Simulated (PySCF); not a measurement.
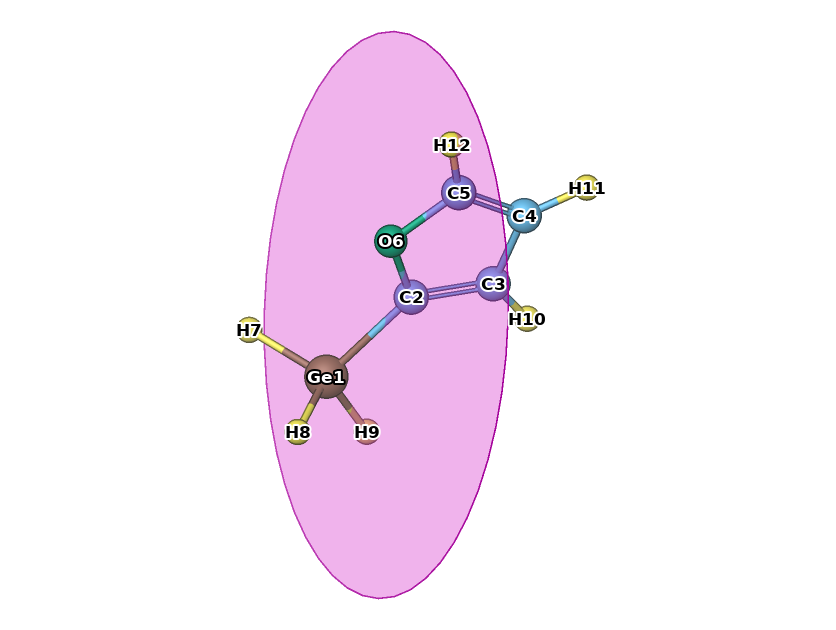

A disc through the centre of mass is drawn in. Depth is shown by fading: the farther an atom, the more it takes the colour of the background. Computed geometry: PBE0-D3(BJ)/def2-SVP optimisation. No frequency run is at hand to confirm it as a minimum.

**Is the plane of the disc a mirror plane of the structure?**

No. The point group is Cs, with 1 mirror plane, and this plane isn't one of its mirror planes.

The PBE0-D3(BJ)/def2-SVP geometry optimisation behind this (12 atoms in its input) took 1.7 min of wall time on one thread (processor not recorded).
